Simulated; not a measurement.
# Single-point calculation of LuRu$_{2}$Si$_{2}$

LuRu$_{2}$Si$_{2}$ (I4/mmm, 5 atoms in the cell), computed with DFT, r2SCAN, plane waves, PAW, no spin polarisation.

The structure was built on a prototype by a generator; it need not be a known phase.

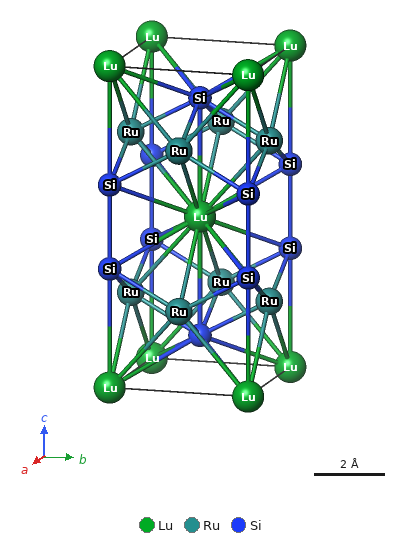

*The structure as given in the input (ball-and-stick view of the cell 2 times as large as that of the calculation, set on its symmetry axes, seen slightly off an axis).*

### Input file
```yaml
crystal:
  lattice:
    - [-2.0695117043, 2.0695117043, 4.7034346069]
    - [2.0695117043, -2.0695117043, 4.7034346069]
    - [2.0695117043, 2.0695117043, -4.7034346069]
  atoms:
    - { symbol: Lu, position: [0.0, 0.0, 0.0] }
    - { symbol: Ru, position: [0.75, 0.25, 0.5] }
    - { symbol: Ru, position: [0.25, 0.75, 0.5] }
    - { symbol: Si, position: [0.3692863889, 0.3692863889, 0.0] }
    - { symbol: Si, position: [0.6307136111, 0.6307136111, 0.0] }
basis:
  ecutwfc: "51.4 Ry"
  ecutrho_ratio: 4
kpoints:
  mp_grid: { grid: [10, 10, 10] }
hamiltonian:
  xc: r2scan
scf:
  occupations: { method: tetrahedron_uncorrected }
  eigensolver: { kind: davidson }
output:
  forces: true
  stress: true
  write_density: true
  write_potential: true
  elf: true
  volumetric_format: npy
```

Launch command:
```bash
dft run input.yaml --threads 4 --pin off --max-ram 8192MiB --backend cpu --events-out ev --progress --plain --runs-dir out
```

### Log
```
Engine: dft, aarch64-unknown-linux-gnu
Pseudopotentials: kind: paw
Pseudopotential: Lu, paw, valence charge 25, recommended cutoff 500 eV (meta_gga), Lu.paw
Pseudopotential: Ru, paw, valence charge 16, recommended cutoff 500 eV (meta_gga), Ru.paw
Pseudopotential: Si, paw, valence charge 4, recommended cutoff 500 eV (meta_gga), Si.paw
Functional definition: r2SCAN
  parameter k0 = 0.174
  parameter k1 = 0.065
  parameter a1 = 4.9479
  exchange = r2scan_x(k0 = k0, k1 = k1, a1 = a1)
  correlation = r2scan_c
davidson cushion auto → on  (no smearing: the cushion is to keep the highest requested band from converging to the state above it; pin scf.eigensolver.cushion to override)
Crystal: 5 atoms, lattice volume = 80.577 Å³
Basis set: ecut = 699.3326265218916 eV, 3341 PW (Γ), exchange–correlation on 192×192×192 points (64 copies of the dense FFT grid, shifted against one another)
Bands: 39, of which v1, the nominal top of the filled ones, is band 33 counted from 1 (32 counted from 0)
Symmetry: 16 space group operations
Space group: I4/mmm (ITA 139), of the structure as read, at distance tolerance 4.3e-5 Å
k-points: 102 of 1000
Non-local potential: Lu, projectors of the file, l = 0: 3, l = 1: 2, l = 2: 2, l = 3: 3
Non-local potential: Ru, projectors of the file, l = 0: 3, l = 1: 2, l = 2: 2, l = 3: 1
Non-local potential: Si, projectors of the file, l = 0: 2, l = 1: 2, l = 2: 2
PAW form: soft (Blöchl's): semilocal exchange-correlation on the pseudo side does not see the compensation charge
PAW frozen core: Lu, regenerated for the run's functional (the file was generated under x = pbe(κ = 0.804, μ = 0.2195149727645171), c = pbe(β = 0.06672455060314922))
PAW frozen core: Ru, regenerated for the run's functional (the file was generated under x = pbe(κ = 0.804, μ = 0.2195149727645171), c = pbe(β = 0.06672455060314922))
PAW frozen core: Si, regenerated for the run's functional (the file was generated under x = pbe(κ = 0.804, μ = 0.2195149727645171), c = pbe(β = 0.06672455060314922))
PAW one-centre angular grid: Lu, 974 points (default); XC on 160 Gauss nodes
PAW one-centre angular grid: Ru, 590 points (default); XC on 160 Gauss nodes
PAW one-centre angular grid: Si, 302 points (default); XC on 160 Gauss nodes
Initial density: superposition of atomic densities (neutral atoms: chi_scale 0, normalization atom), corrected by the library's trained network
Initial wavefunctions: pseudopotential atomic-orbital guess
Functional: x = r2scan, c = r2scan; τ floored in thin density (d = 2e-4 eV/Å³)
SCF iter   1: F=—  HF=-27807.851218 eV  |F-HF|=—  |Δ(HF+E_count)|=         —  Δρ=9.40e-3  dr2=8.02e-2  dr2_τ=5.92e-2  ethr=1.77e-3  ⟨swp⟩=6.9  Hψ=17748  notcnv=0
preconditioner: auto → Kerker (q_TF=auto, 2.632 Å⁻¹)  [metal: no gap  n_scr=30 (ndim 8)  ℏωp=28.4 eV  f_vac=0.000]
SCF iter   2: F=—  HF=-27807.876907 eV  |F-HF|=—  |Δ(HF+E_count)|=   2.57e-2  Δρ=6.28e-3  dr2=3.86e-2  dr2_τ=2.94e-3  ethr=1.23e-4  ⟨swp⟩=4.3  Hψ=12598  notcnv=0  defer=2
SCF iter   3: F=—  HF=-27807.867749 eV  |F-HF|=—  |Δ(HF+E_count)|=   9.16e-3  Δρ=4.25e-3  dr2=1.88e-2  dr2_τ=4.59e-4  ethr=5.94e-5  ⟨swp⟩=4.0  Hψ=10764  notcnv=0  defer=1
SCF iter   4: F=—  HF=-27807.866151 eV  |F-HF|=—  |Δ(HF+E_count)|=   1.60e-3  Δρ=1.24e-3  dr2=3.97e-3  dr2_τ=2.13e-4  ethr=2.90e-5  ⟨swp⟩=2.9  Hψ=8950  notcnv=0
iter 5 solved again at ethr=4.83e-7 eV; its pass at ethr=6.10e-6 eV (dr2=3.14e-4 eV) is discarded
SCF iter   5: F=—  HF=-27807.866120 eV  |F-HF|=—  |Δ(HF+E_count)|=   3.14e-5  Δρ=5.73e-4  dr2=3.26e-4  dr2_τ=1.43e-5  ethr=4.83e-7  ⟨swp⟩=4.0  Hψ=19133  notcnv=0
SCF iter   6: F=—  HF=-27807.866161 eV  |F-HF|=—  |Δ(HF+E_count)|=   4.07e-5  Δρ=2.04e-4  dr2=7.23e-5  dr2_τ=2.68e-6  ethr=4.83e-7  ⟨swp⟩=4.0  Hψ=12312  notcnv=0
SCF iter   7: F=—  HF=-27807.866179 eV  |F-HF|=—  |Δ(HF+E_count)|=   1.79e-5  Δρ=6.82e-5  dr2=6.65e-6  dr2_τ=2.79e-7  ethr=1.11e-7  ⟨swp⟩=3.6  Hψ=10492  notcnv=0
SCF iter   8: F=—  HF=-27807.866179 eV  |F-HF|=—  |Δ(HF+E_count)|=   6.10e-7  Δρ=2.97e-5  dr2=4.46e-7  dr2_τ=3.23e-8  ethr=1.02e-8  ⟨swp⟩=4.0  Hψ=11164  notcnv=0
SCF iter   9: F=—  HF=-27807.866179 eV  |F-HF|=—  |Δ(HF+E_count)|=   1.90e-7  Δρ=1.28e-5  dr2=2.19e-7  dr2_τ=1.02e-8  ethr=6.87e-10  ⟨swp⟩=4.0  Hψ=11145  notcnv=0
SCF iter  10: F=-27807.866179 eV  HF=-27807.866179 eV  |F-HF|=9.69e-9  |Δ(HF+E_count)|=   2.36e-9  Δρ=2.30e-6  dr2=5.07e-9  dr2_τ=1.15e-9  ethr=3.37e-10  ⟨swp⟩=4.0  Hψ=11283  notcnv=0
SCF 1 converged in 10 iterations: F = -27807.866179 eV  dr2 = 5.07e-9
  Residual-converged pass: ⟨swp⟩=7.0  Hψ=22167  notcnv=0  max |occ|·‖R‖ = 9.8e-9 eV (tolerance 1.0e-8 eV)  dr2=5.01e-9  dr2_τ=9.89e-10  dr2_onsite=1.90e-8  max |Δocc| = 5.4e-11
  greatest PAW one-centre occupation: 0.997 electrons in one spin orbital (limit 2), on the Ru atom at site 2 (counted from 0), in its partial waves of l = 1
```

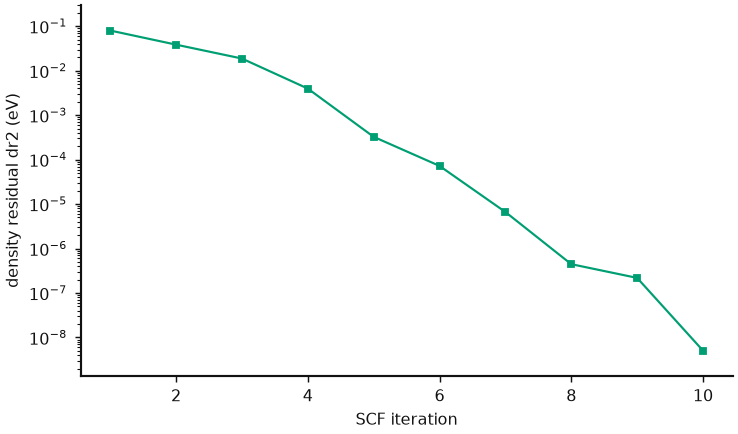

*Convergence of the self-consistent field: density residual dr2 against the SCF iteration.*

The residual falls at every step.

```
SCF converged after 10 iterations
Free energy (F): -27807.866179 eV
Harris-Foulkes:  -27807.866179 eV  (|F-HF|=9.69e-9)
Internal energy: -27807.866140 eV  (E = F + TS)
E sigma→0 (E₀):  -27807.866179 eV
Entropy (-TS):   -0.000040 eV (-0.008 meV/atom)
Fermi energy:    16.213488 eV
--- Per-component energies (eV) ---
  E_band       = -216.099340
  E_kinetic    = 1540.991008
  E_local      = -10384.034608  (includes V_loc(G=0)·N_el)
  E_nonlocal   = 1305.969289
  E_hartree    = 4148.133457
  E_xc         = -691.353689
  E_vxc        = -934.119518  (∫ρ·V_xc dr)
  E_paw        = -15381.123990  (= ΣΔE_a)
  E_vpaw       = -99.664520  (= ΣTr[D̂ρ^β])
  E_aug_tail   = 0.000086  (compensation charges beyond the density's cutoff)
  E_vtau       = 58.490228  (kinetic-family band-sum trace: ∫τ·v_τ [+ j·A + Jᵃ·Aᵃ] dr)
  E_ewald      = -8346.350440
  E_core_change = -0.097254  (= ΣΔE_core)
  E_smearing   = -0.000040  (= −TS)
  E_closure    = 0.000000  (closes the sum)
  Σ components = -27807.866179   (vs F -27807.866179, Δ=0.00e0)
--- Forces (eV/Å), atoms counted from 1 ---
  atom   1  Lu     0.00000000     0.00000000     0.00000000
  atom   2  Ru     0.00000000     0.00000000     0.00000000
  atom   3  Ru     0.00000000     0.00000000     0.00000000
  atom   4  Si     0.00000000    -0.00000000     0.00003803
  atom   5  Si     0.00000000    -0.00000000    -0.00003803
  max |Σ_I F_I| component: 3.12e-17 eV/Å
--- Stress (GPa, compression-positive) ---
        0.245982       0.000000       0.000000
        0.000000       0.245982       0.000000
        0.000000       0.000000      -0.131486
  P = ⅓ Tr σ = 0.1202 GPa (1.202 kbar)
--- Band table (eV; the first three rows and the last of 102) ---
  k-point 0: bands = ["-58.0033", "-57.9565", "-41.6241", "-27.4459", "-27.4459", "-27.2100", "-27.1956", "-27.1956", "-27.1470", "-11.6811", "-11.6811", "-11.5538", "5.0275", "8.4330", "10.1825", "11.1465", "11.1465", "11.2242", "11.2426", "11.2426", "11.2471", "11.2975", "11.9428", "11.9428", "12.2040", "14.0206", "14.4125", "14.4125", "15.4127", "15.5795", "15.8897", "15.8897", "15.9627", "16.4658", "17.8700", "19.6861", "19.6861", "19.8746", "20.8463"]
  k-point 1: bands = ["-58.0011", "-57.9587", "-41.6240", "-27.4496", "-27.4198", "-27.2236", "-27.2067", "-27.1931", "-27.1498", "-11.6854", "-11.6843", "-11.5534", "5.2085", "8.5213", "10.3489", "11.1168", "11.1641", "11.2250", "11.2428", "11.2441", "11.2466", "11.2973", "11.6406", "12.0284", "12.4155", "13.5150", "14.0633", "14.9677", "15.1711", "15.5873", "15.7275", "15.7283", "15.8022", "16.3826", "18.0557", "18.5208", "20.0652", "20.3460", "21.3662"]
  k-point 2: bands = ["-57.9951", "-57.9645", "-41.6236", "-27.4595", "-27.3512", "-27.2966", "-27.1983", "-27.1864", "-27.1574", "-11.6961", "-11.6926", "-11.5526", "5.6933", "8.7478", "10.5193", "11.1063", "11.1910", "11.2277", "11.2320", "11.2423", "11.2560", "11.2965", "11.4329", "12.2789", "12.7544", "13.0118", "13.0640", "14.9805", "15.2459", "15.3639", "15.4111", "15.4661", "15.5842", "16.2060", "17.9187", "18.3065", "20.4345", "20.8865", "21.8042"]
  k-point 101: bands = ["-58.0033", "-57.9565", "-41.6243", "-27.4461", "-27.4461", "-27.2092", "-27.1955", "-27.1955", "-27.1463", "-11.6792", "-11.6792", "-11.5653", "6.3040", "6.7947", "10.1383", "11.1823", "11.1823", "11.2084", "11.2284", "11.2458", "11.2663", "11.2663", "11.9768", "11.9768", "12.3479", "13.4547", "13.7175", "13.7464", "13.7464", "16.0361", "16.5315", "16.5315", "17.5284", "17.8695", "19.1642", "19.2212", "20.1622", "20.8675", "20.8675"]
```

### File v_z.tsv
```
# z_ang	v_es[eV]	v_tot[eV]
# format = dft-planar-average/11
# xc	r2scan
# density_cutoff_ev	2797.3305060875664
# datasets	Lu=:simpson_from_first_knot:soft:shift=0	Ru=:simpson_from_first_knot:soft:shift=0	Si=:simpson_from_first_knot:soft:shift=0
# lattice	-2.069511704	2.069511704	4.703434607
# lattice	2.069511704	-2.069511704	4.703434607
# lattice	2.069511704	2.069511704	-4.703434607
# sites	5
# site	71	0.000000000	0.000000000	0.000000000
# site	44	0.000000000	2.069511704	2.351717303
# site	44	2.069511704	0.000000000	2.351717303
# site	14	0.000000000	0.000000000	3.473828763
# site	14	0.000000000	0.000000000	5.933040451
0.000000	2.350905e0	-1.088187e1
0.115410	2.441486e0	-1.077397e1
0.230820	2.709443e0	-1.044080e1
0.346230	3.143649e0	-9.887525e0
0.461640	3.725581e0	-9.169765e0
0.577050	4.430164e0	-8.354123e0
0.692460	5.226408e0	-7.460774e0
0.807870	6.078277e0	-6.486957e0
0.923280	6.937701e0	-5.486877e0
1.038690	7.739208e0	-4.581530e0
1.154100	8.413258e0	-3.874022e0
1.269510	8.900141e0	-3.401953e0
1.384920	9.157720e0	-3.179132e0
1.500330	9.167354e0	-3.232108e0
1.615740	8.939208e0	-3.564410e0
1.731150	8.512476e0	-4.117108e0
1.846560	7.945064e0	-4.802312e0
1.961970	7.295334e0	-5.559915e0
2.077380	6.612363e0	-6.347548e0
2.192790	5.942518e0	-7.094202e0
2.308200	5.328806e0	-7.724009e0
2.423610	4.807480e0	-8.217237e0
2.539020	4.409706e0	-8.598974e0
2.654430	4.160201e0	-8.866266e0
2.769840	4.075165e0	-8.966645e0
2.885250	4.160201e0	-8.866266e0
3.000660	4.409706e0	-8.598974e0
3.116070	4.807480e0	-8.217237e0
3.231480	5.328806e0	-7.724009e0
3.346890	5.942518e0	-7.094202e0
3.462300	6.612363e0	-6.347548e0
3.577710	7.295334e0	-5.559915e0
3.693120	7.945064e0	-4.802312e0
3.808530	8.512476e0	-4.117108e0
3.923940	8.939208e0	-3.564410e0
4.039350	9.167354e0	-3.232108e0
4.154760	9.157720e0	-3.179132e0
4.270170	8.900141e0	-3.401953e0
4.385580	8.413258e0	-3.874022e0
4.500990	7.739208e0	-4.581530e0
4.616400	6.937701e0	-5.486877e0
4.731810	6.078277e0	-6.486957e0
4.847220	5.226408e0	-7.460774e0
4.962630	4.430164e0	-8.354123e0
5.078040	3.725581e0	-9.169765e0
5.193450	3.143649e0	-9.887525e0
5.308860	2.709443e0	-1.044080e1
5.424270	2.441486e0	-1.077397e1
```

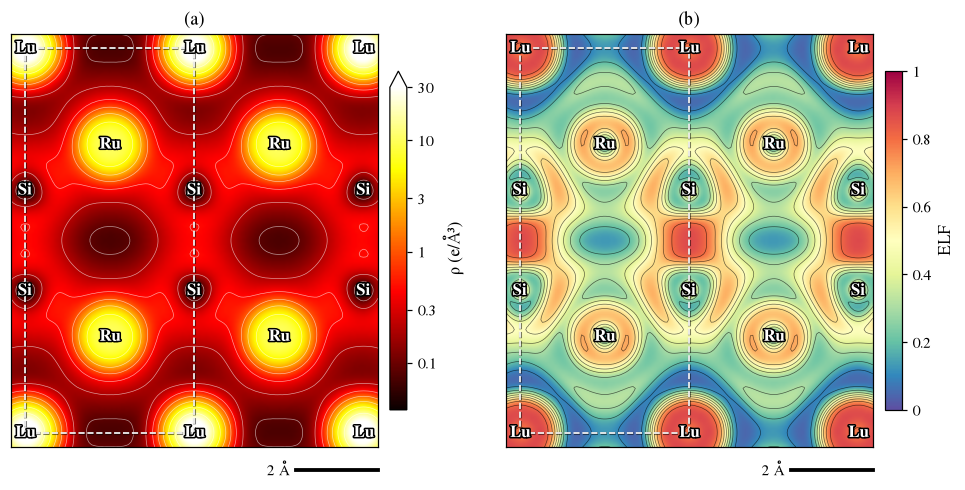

*(a) valence pseudo-density; (b) ELF on the (100) plane of the conventional cell.*

The section cuts through Lu, Ru and Si sites. Si–Ru (2.35 Å): ρ at the midpoint is about 0.61 e/Å³; the ELF is about 0.45 at the midpoint. Si–Si (2.46 Å): the density is about 0.45 e/Å³ at the midpoint, a local maximum along the line; the ELF peaks at about 0.85 between the atoms, which marks a covalent bond. Lu–Ru (3.13 Å): ρ is about 0.18 e/Å³ halfway; the ELF is about 0.25 at the midpoint. Lu–Si (3.47 Å): ρ is about 0.13 e/Å³ halfway; the ELF is about 0.20 at the midpoint and 0.05 at its lowest between the atoms. Away from the nuclei the density in this plane falls to 0.07 e/Å³ at its lowest. The strong features right at Lu and Ru lie inside the PAW spheres (semicore, d or f shells) and say nothing about bonding. In a PAW calculation such maps are meaningful between the atoms, not at the nuclei.

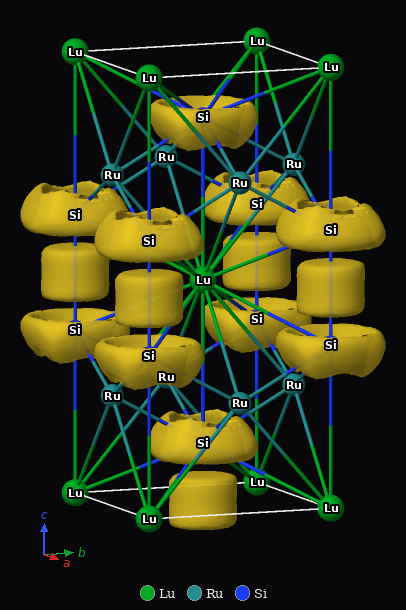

*Isosurface of the electron localisation function at 0.65 (yellow), seen slightly off an axis. Core shells and regions of very low density are left out. Sticks mark near contacts. The outline is the cell set on symmetry axes.*

Profiles from the grid: Si–Ru (2.35 Å): the ELF is about 0.45 at the midpoint. Si–Si (2.46 Å): the ELF peaks at about 0.85 between the atoms, which marks localised, shared-pair bonding.

### Summary

```tsv
quantity	value
outcome	converged
space group (tolerance 0.01 Å)	I4/mmm (139)
electrons treated	65
free energy	−27807.8662 eV
Fermi energy	16.213 eV
pressure	0.12 GPa
largest force (length of the vector)	under 0.001 eV/Å
hardware	4 threads of Arm Neoverse V1, 24 GiB of memory available, shared host
wall time	28 s (CPU time 1.8 min)
peak memory	1.3 GiB
```

### Notes

Settings chosen away from the usual ones: scf.occupations.width = null, scf.occupations.method = "tetrahedron_uncorrected", basis.ecutwfc = "51.4 Ry", scf.eigensolver.kind = "davidson".
